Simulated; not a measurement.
# Run report: TlRh, geometry relaxation (part 1 of 2)

System: TlRh (P4/mmm, 2 atoms in the cell).
Method: DFT PBE, scalar-relativistic, plane waves, PAW, no spin polarisation.

The structure was made by swapping elements on the sites of another compound; it need not be a known phase. It belongs to a series of runs on one base structure; here: CuAu (L1_0) type (P4/mmm, No. 123).

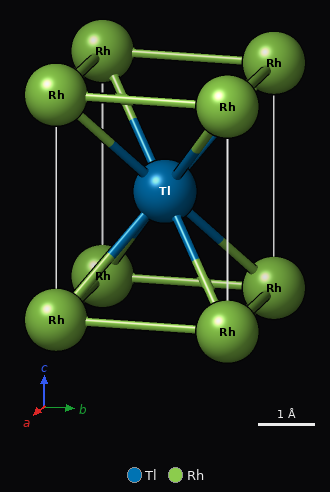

*The starting structure (ball-and-stick view of the cell of the calculation, seen slightly off an axis).*

Near neighbours in the crystal (not all of them lie inside the picture): Tl has 8 Rh at 3.11 Å and 4 Tl at 3.22 Å; Rh has 4 Rh at 3.22 Å and 8 Tl at 3.11 Å.

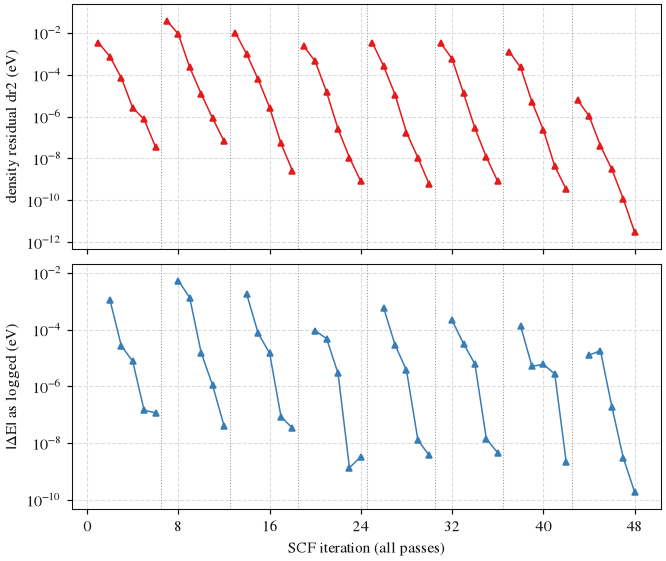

*Convergence of the self-consistent field: density residual dr2 and size of the energy change against the SCF iteration. The dotted lines part the SCF passes of the relaxation: geometry steps, rejected trials and re-solves on a re-selected basis.*

The 8 passes take 6 iterations each, 48 in all.

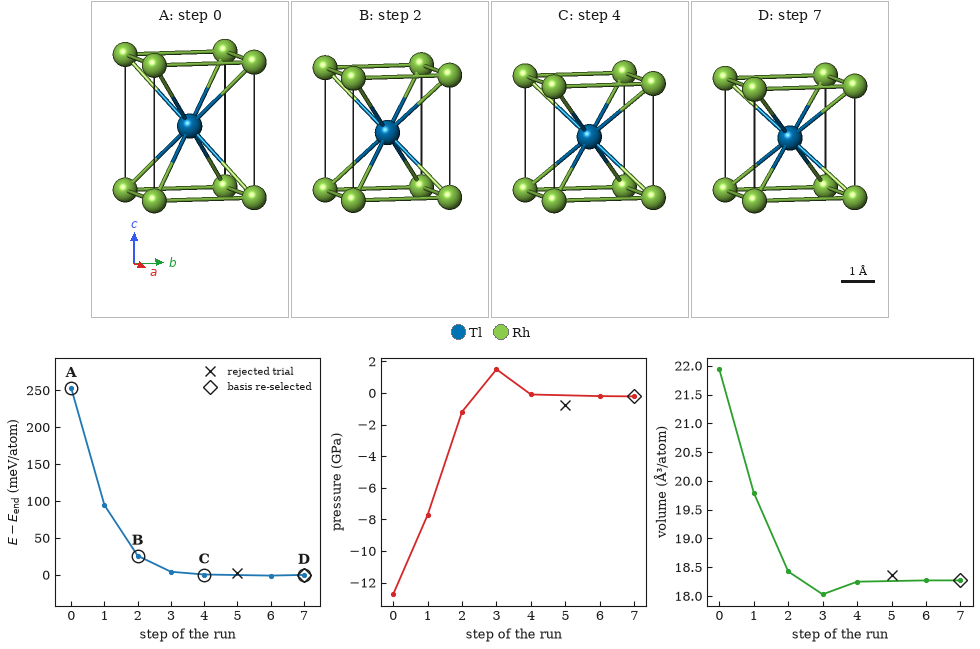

*Frames of the relaxation (ball-and-stick view of the cell of the calculation, seen slightly off an axis) above the curves, on which the letters mark them (the first geometry is step 0 here and step 1 in the log).*

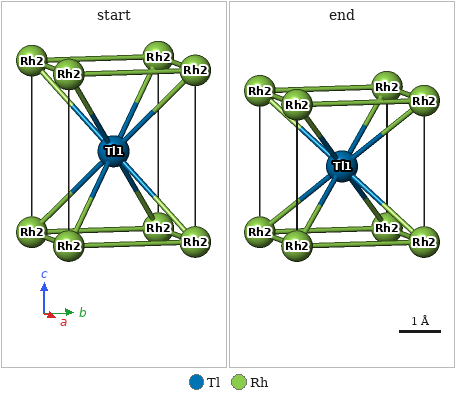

*Before (left) and after (right) the relaxation, at one scale (ball-and-stick view of the cell of the calculation, seen slightly off an axis).*

The energy falls by 254 meV per atom in 6 geometry steps. All forces vanish by symmetry, so only the cell relaxes. The pressure goes from −12.74 to −0.21 GPa. The line search rejected the trial step at point 5 (counted from 0) and went back. No atom moves by more than 0.005 Å relative to the cell. The drawn cell changes as follows: a = b 3.223 → 3.240 Å (+0.5 %), c 4.224 → 3.481 Å (−17.6 %); the volume changes by −16.7 %. Among the contacts that change: Tl1–Rh2 3.107 → 2.877 Å, Tl1–Tl1 3.223 → 3.240 Å, Rh2–Rh2 3.223 → 3.240 Å. The space group stays P4/mmm (No. 123). A last SCF at the same geometry on a re-selected plane-wave basis shifts the energy by +0.9 meV per atom. (Atoms are counted from 1 in the order of the input.)

The input and output of the run follow.

Input file
```yaml
crystal:
  lattice:
    - [3.2228586308, 0.0, 0.0]
    - [0.0, 3.2228586308, 0.0]
    - [0.0, 0.0, 4.2242468482]
  atoms:
    - { symbol: Tl, position: [0.5, 0.5, 0.5] }
    - { symbol: Rh, position: [0.0, 0.0, 0.0] }
basis:
  ecutwfc: 420
kpoints:
  mp_grid: { grid: [6, 6, 4] }
hamiltonian:
  xc: pbe
scf:
  occupations: { method: gaussian, width: 0.1 }
  lower_state_search: "off"
output:
  forces: true
  stress: true
  eigenvalues: true
relax:
  adjacent_minimum: "off"
  f_tol: 0.04
  max_steps: 70
  cell: { stress_tol: 0.4 }
```

Run as:
```bash
dft run input.yaml --threads 1 --pin off --max-ram 2560MiB --backend cpu --events-out ev --progress --plain --runs-dir out
```

Output
```
Engine: dft, x86_64-unknown-linux-gnu
Pseudopotentials: kind: paw
Pseudopotential: Tl, paw, valence charge 13, recommended cutoff 420 eV (normal), Tl.paw
Pseudopotential: Rh, paw, valence charge 17, recommended cutoff 420 eV (normal), Rh.paw
Functional definition: PBE
  parameter kappa = 0.804
  parameter beta = 0.06672455060314922
  exchange = pbe_x(kappa = kappa, mu = beta*pi^2/3)
  correlation = pbe_c(beta = beta)
Crystal: 2 atoms, lattice volume = 43.876 Å³
Basis set: ecut = 420 eV, 855 PW (Γ), exchange–correlation on 48×48×60 points (8 copies of the dense FFT grid, shifted against one another)
Bands: 19, of which v1, the nominal top of the filled ones, is band 15 counted from 1 (14 counted from 0)
Symmetry: 16 space group operations
Space group: P4/mmm (ITA 123), of the structure as read, at distance tolerance 3.5e-5 Å
k-points: 30 of 144
Non-local potential: Tl, projectors of the file, l = 0: 2, l = 1: 2, l = 2: 2, l = 3: 1
Non-local potential: Rh, projectors of the file, l = 0: 3, l = 1: 2, l = 2: 2, l = 3: 1
PAW form: soft (Blöchl's): semilocal exchange-correlation on the pseudo side does not see the compensation charge
PAW one-centre angular grid: Tl, 590 points (default); XC on 64 Gauss nodes
PAW one-centre angular grid: Rh, 590 points (default); XC on 64 Gauss nodes
Initial density: superposition of atomic densities (neutral atoms: chi_scale 0, normalization atom), corrected by the library's trained network
Initial wavefunctions: pseudopotential atomic-orbital guess
Functional: x = pbe(κ = 0.804, μ = 0.2195149727645171), c = pbe(β = 0.06672455060314922)
SCF iter   1: F=—  HF=-17846.276519 eV  |F-HF|=—  |Δ(HF+E_count)|=         —  Δρ=3.38e-3  dr2=3.35e-3  ethr=1.77e-3  ⟨swp⟩=5.2  Hψ=2370  notcnv=0
preconditioner: auto → Kerker (q_TF=auto, 2.561 Å⁻¹)  [metal: Δε(μ)=0.016 eV  Ē_g=10.700 eV  σ=0.100 eV  W_gap=0.09  n_scr=14 (ndim 8)  ℏωp=26.3 eV  f_vac=0.000  D(μ)=2.46/eV (n_scr^D=28)]
SCF iter   2: F=—  HF=-17846.277648 eV  |F-HF|=—  |Δ(HF+E_count)|=   1.13e-3  Δρ=1.42e-3  dr2=7.36e-4  ethr=1.12e-5  ⟨swp⟩=2.2  Hψ=1040  notcnv=0
SCF iter   3: F=—  HF=-17846.277675 eV  |F-HF|=—  |Δ(HF+E_count)|=   2.70e-5  Δρ=4.20e-4  dr2=7.11e-5  ethr=2.45e-6  ⟨swp⟩=2.0  Hψ=885  notcnv=0
SCF iter   4: F=—  HF=-17846.277683 eV  |F-HF|=—  |Δ(HF+E_count)|=   7.64e-6  Δρ=9.21e-5  dr2=2.66e-6  ethr=2.37e-7  ⟨swp⟩=2.1  Hψ=661  notcnv=0
SCF iter   5: F=—  HF=-17846.277682 eV  |F-HF|=—  |Δ(HF+E_count)|=   1.43e-7  Δρ=3.10e-5  dr2=7.37e-7  ethr=8.88e-9  ⟨swp⟩=2.4  Hψ=873  notcnv=0
SCF iter   6: F=-17846.277682 eV  HF=-17846.277682 eV  |F-HF|=9.01e-9  |Δ(HF+E_count)|=   1.17e-7  Δρ=8.94e-6  dr2=3.59e-8  ethr=3.33e-10  ⟨swp⟩=3.2  Hψ=2171  notcnv=0
SCF 1 converged in 6 iterations: F = -17846.277682 eV  dr2 = 3.59e-8
  greatest PAW one-centre occupation: 1.000 electrons in one spin orbital (limit 2), on the Rh atom at site 1 (counted from 0), in its partial waves of l = 0
relax step   1: F+E_penalty+E_count = -17846.27768230 eV  Δ(F+E_penalty+E_count) = +0.000e0 eV  max|allowed force component| = 3.155e-30 eV/Å  Δτ_max = 0.0000 Å  P = -12.737 GPa  Ω = 43.876 Å³  (6 SCF iters, dr2 threshold 1.00e-7 eV, accepted)
Crystal: 2 atoms, lattice volume = 39.591 Å³
Basis set: ecut = 420 eV, 797 PW (Γ), exchange–correlation on 48×48×60 points (8 copies of the dense FFT grid, shifted against one another)
Initial density: handed on by an earlier stage of this run
Initial wavefunctions: those handed on with the density
iter 1 solved again at ethr=1.26e-4 eV; its pass at ethr=3.10e-3 eV (dr2=3.77e-2 eV) is discarded
SCF iter   1: F=—  HF=-17846.601491 eV  |F-HF|=—  |Δ(HF+E_count)|=         —  Δρ=9.29e-3  dr2=3.78e-2  ethr=1.26e-4  ⟨swp⟩=1.0  Hψ=3181  notcnv=0
preconditioner: auto → Kerker (q_TF=auto, 2.605 Å⁻¹)  [metal: Δε(μ)=0.032 eV  Ē_g=11.316 eV  σ=0.100 eV  W_gap=0.18  n_scr=14 (ndim 8)  ℏωp=27.7 eV  f_vac=0.000  D(μ)=1.60/eV (n_scr^D=14)]
SCF iter   2: F=—  HF=-17846.596129 eV  |F-HF|=—  |Δ(HF+E_count)|=   5.36e-3  Δρ=4.56e-3  dr2=8.69e-3  ethr=1.26e-4  ⟨swp⟩=1.0  Hψ=570  notcnv=0
SCF iter   3: F=—  HF=-17846.594799 eV  |F-HF|=—  |Δ(HF+E_count)|=   1.33e-3  Δρ=9.13e-4  dr2=2.22e-4  ethr=2.90e-5  ⟨swp⟩=2.0  Hψ=675  notcnv=0
SCF iter   4: F=—  HF=-17846.594814 eV  |F-HF|=—  |Δ(HF+E_count)|=   1.54e-5  Δρ=1.76e-4  dr2=1.23e-5  ethr=7.40e-7  ⟨swp⟩=2.2  Hψ=911  notcnv=0
SCF iter   5: F=—  HF=-17846.594815 eV  |F-HF|=—  |Δ(HF+E_count)|=   1.10e-6  Δρ=4.15e-5  dr2=8.41e-7  ethr=4.10e-8  ⟨swp⟩=2.9  Hψ=1014  notcnv=0
SCF iter   6: F=-17846.594815 eV  HF=-17846.594815 eV  |F-HF|=1.89e-8  |Δ(HF+E_count)|=   4.14e-8  Δρ=1.31e-5  dr2=6.92e-8  ethr=6.67e-10  ⟨swp⟩=5.0  Hψ=2303  notcnv=0
SCF 2 converged in 6 iterations: F = -17846.594815 eV  dr2 = 6.92e-8
relax step   2: F+E_penalty+E_count = -17846.59481542 eV  Δ(F+E_penalty+E_count) = -3.171e-1 eV  max|allowed force component| = 9.466e-30 eV/Å  Δτ_max = 0.0000 Å  P = -7.717 GPa  Ω = 39.591 Å³  energy of the carried Pulay correction = +1.667e-3 eV  (6 SCF iters, dr2 threshold 2.00e-7 eV, accepted)
Crystal: 2 atoms, lattice volume = 36.854 Å³
Basis set: ecut = 420 eV, 733 PW (Γ), exchange–correlation on 48×48×60 points (8 copies of the dense FFT grid, shifted against one another)
iter 1 solved again at ethr=3.38e-5 eV; its pass at ethr=3.10e-3 eV (dr2=1.01e-2 eV) is discarded
SCF iter   1: F=—  HF=-17846.733849 eV  |F-HF|=—  |Δ(HF+E_count)|=         —  Δρ=5.33e-3  dr2=1.02e-2  ethr=3.38e-5  ⟨swp⟩=1.0  Hψ=3593  notcnv=0
preconditioner: auto → none  [insulator: Δε(μ)=0.261 eV  Ē_g=11.837 eV  σ=0.100 eV  W_gap=0.59  n_scr=14 (ndim 8)  ℏωp=28.7 eV  f_vac=0.000  D(μ)=0.88/eV (n_scr^D=6)  ε∞_Penn≈6.9]
SCF iter   2: F=—  HF=-17846.732108 eV  |F-HF|=—  |Δ(HF+E_count)|=   1.74e-3  Δρ=2.06e-3  dr2=9.27e-4  ethr=3.38e-5  ⟨swp⟩=2.3  Hψ=791  notcnv=0
SCF iter   3: F=—  HF=-17846.732034 eV  |F-HF|=—  |Δ(HF+E_count)|=   7.40e-5  Δρ=4.92e-4  dr2=5.96e-5  ethr=3.09e-6  ⟨swp⟩=1.5  Hψ=704  notcnv=0
SCF iter   4: F=—  HF=-17846.732019 eV  |F-HF|=—  |Δ(HF+E_count)|=   1.48e-5  Δρ=1.03e-4  dr2=2.71e-6  ethr=1.99e-7  ⟨swp⟩=2.0  Hψ=820  notcnv=0
iter 5 did not close the SCF: its close was put off for the readings that it lacked (scf_convergence_deferred on its scf_iter line)
SCF iter   5: F=-17846.732019 eV  HF=-17846.732019 eV  |F-HF|=1.75e-8  |Δ(HF+E_count)|=   8.58e-8  Δρ=2.22e-5  dr2=5.26e-8  ethr=9.05e-9  ⟨swp⟩=2.1  Hψ=805  notcnv=0
SCF iter   6: F=-17846.732019 eV  HF=-17846.732019 eV  |F-HF|=1.73e-9  |Δ(HF+E_count)|=   3.36e-8  Δρ=2.86e-6  dr2=2.61e-9  ethr=1.75e-10  ⟨swp⟩=2.0  Hψ=2024  notcnv=0
SCF 3 converged in 6 iterations: F = -17846.732019 eV  dr2 = 2.61e-9
relax step   3: F+E_penalty+E_count = -17846.73201903 eV  Δ(F+E_penalty+E_count) = -1.372e-1 eV  max|allowed force component| = 9.861e-30 eV/Å  Δτ_max = 0.0000 Å  P = -1.182 GPa  Ω = 36.854 Å³  energy of the carried Pulay correction = +2.819e-3 eV  (6 SCF iters, dr2 threshold 2.00e-7 eV, accepted)
Crystal: 2 atoms, lattice volume = 36.060 Å³
Basis set: ecut = 420 eV, 685 PW (Γ), exchange–correlation on 48×48×60 points (8 copies of the dense FFT grid, shifted against one another)
iter 1 solved again at ethr=7.80e-6 eV; its pass at ethr=3.10e-3 eV (dr2=2.34e-3 eV) is discarded
SCF iter   1: F=—  HF=-17846.775383 eV  |F-HF|=—  |Δ(HF+E_count)|=         —  Δρ=4.77e-3  dr2=2.28e-3  ethr=7.80e-6  ⟨swp⟩=1.5  Hψ=3687  notcnv=0
preconditioner: auto → none  [insulator: Δε(μ)=0.118 eV  Ē_g=11.952 eV  σ=0.100 eV  W_gap=0.51  n_scr=14 (ndim 8)  ℏωp=29.0 eV  f_vac=0.000  D(μ)=0.93/eV (n_scr^D=6)  ε∞_Penn≈6.9]
SCF iter   2: F=—  HF=-17846.775291 eV  |F-HF|=—  |Δ(HF+E_count)|=   9.19e-5  Δρ=2.38e-3  dr2=4.33e-4  ethr=7.59e-6  ⟨swp⟩=1.1  Hψ=572  notcnv=0
SCF iter   3: F=—  HF=-17846.775339 eV  |F-HF|=—  |Δ(HF+E_count)|=   4.78e-5  Δρ=2.82e-4  dr2=1.45e-5  ethr=1.44e-6  ⟨swp⟩=1.0  Hψ=570  notcnv=0
SCF iter   4: F=—  HF=-17846.775336 eV  |F-HF|=—  |Δ(HF+E_count)|=   2.86e-6  Δρ=3.16e-5  dr2=2.58e-7  ethr=4.84e-8  ⟨swp⟩=2.0  Hψ=891  notcnv=0
iter 5 did not close the SCF: its close was put off for the readings that it lacked (scf_convergence_deferred on its scf_iter line)
SCF iter   5: F=-17846.775336 eV  HF=-17846.775336 eV  |F-HF|=3.82e-10  |Δ(HF+E_count)|=   1.35e-9  Δρ=8.78e-6  dr2=1.10e-8  ethr=8.60e-10  ⟨swp⟩=2.0  Hψ=823  notcnv=0
SCF iter   6: F=-17846.775336 eV  HF=-17846.775336 eV  |F-HF|=6.00e-10  |Δ(HF+E_count)|=   3.30e-9  Δρ=2.94e-6  dr2=8.06e-10  ethr=3.68e-11  ⟨swp⟩=1.9  Hψ=1888  notcnv=0
SCF 4 converged in 6 iterations: F = -17846.775336 eV  dr2 = 8.06e-10
relax step   4: F+E_penalty+E_count = -17846.77533599 eV  Δ(F+E_penalty+E_count) = -4.332e-2 eV  max|allowed force component| = 2.958e-30 eV/Å  Δτ_max = 0.0000 Å  P = +1.504 GPa  Ω = 36.060 Å³  energy of the carried Pulay correction = +3.159e-3 eV  (6 SCF iters, dr2 threshold 2.00e-7 eV, accepted)
Crystal: 2 atoms, lattice volume = 36.499 Å³
Basis set: ecut = 420 eV, 707 PW (Γ), exchange–correlation on 48×48×60 points (8 copies of the dense FFT grid, shifted against one another)
iter 1 solved again at ethr=8.32e-6 eV; its pass at ethr=3.10e-3 eV (dr2=2.50e-3 eV) is discarded
```

The PBE cell relaxation behind this (2 atoms in its input) took 20 s of wall time on one thread of Intel Xeon Platinum 8259CL (Skylake/Cascade Lake), with a peak memory of 0.39 GiB. The host was shared, so the time is rough. The program was a development build.
